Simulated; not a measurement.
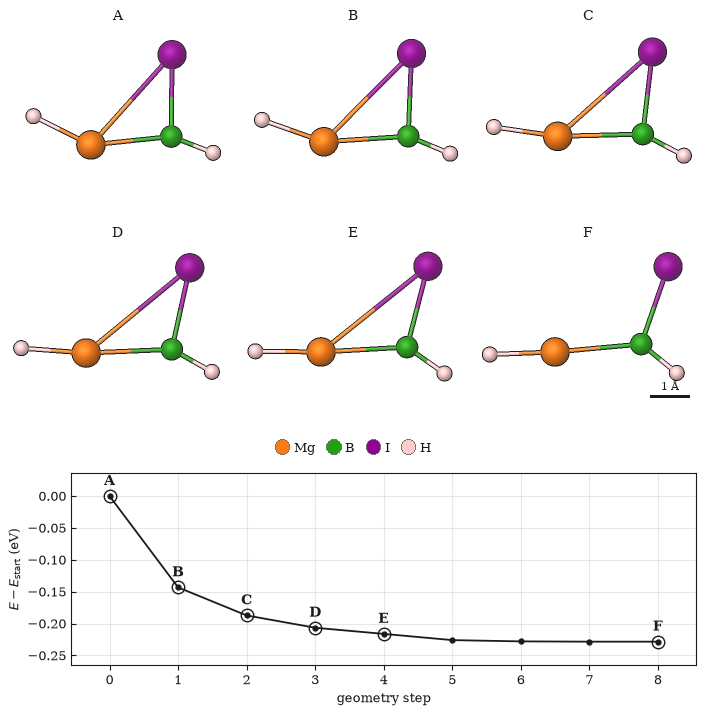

Frames of a relaxation of MgBH₂I, marked on the history of the run. The picture is a ball-and-stick view, seen face on.

Method: RKS PBE0-D4/def2-TZVP. Settings: force threshold 0.005 eV/Å; at most 200 steps.

> Describe the path.

The atom that moves furthest after the best rigid fit is the I atom (0.69 Å). Largest moves by element: I 0.69 Å, H 0.66 Å, Mg 0.30 Å, B 0.25 Å. Near-neighbour distances that change, for instance: I–Mg 3.179 → 3.707 Å, B–Mg 2.111 → 2.263 Å, H–Mg 1.680 → 1.707 Å, B–H 1.176 → 1.197 Å. Among the angles between lasting bonds that change: B–Mg–H 147.4° → 177.0°, Mg–B–I 96.6° → 114.4°, Mg–B–H 152.8° → 135.7°. Over 8 geometry steps the energy falls by 0.228 eV. Largest force component: 0.74 eV/Å at the start, 0.0038 eV/Å at the end. From step 0 to 1: an H atom moves most (0.19 Å), energy −0.143 eV. From step 1 to 2: an H atom moves most (0.20 Å), energy −0.044 eV. From step 2 to 3: the I atom moves most (0.19 Å), energy −0.019 eV. From step 3 to 4: the I atom moves most (0.09 Å), energy −0.010 eV. From step 4 to 8: the I atom moves most (0.14 Å), energy −0.012 eV.

| step | E − E(0), eV | largest force component, eV/Å |
| --- | --- | --- |
| 0 | 0.0000 | 0.7445 |
| 1 | -0.1432 | 0.3567 |
| 2 | -0.1872 | 0.4906 |
| 3 | -0.2065 | 0.3860 |
| 4 | -0.2161 | 0.2313 |
| 5 | -0.2259 | 0.1256 |
| 6 | -0.2279 | 0.0347 |
| 7 | -0.2283 | 0.0049 |
| 8 | -0.2283 | 0.0038 |

Run time: the PBE0-D4/def2-TZVP relaxation behind this (5 atoms in its input) took 20 s (wall time) on 2 threads of Arm Neoverse V2. Command: `dft run in.yaml --threads 2 --pin off --events-out ev --progress --plain --max-ram 4352MiB`. The host was shared, and the program was a development build.
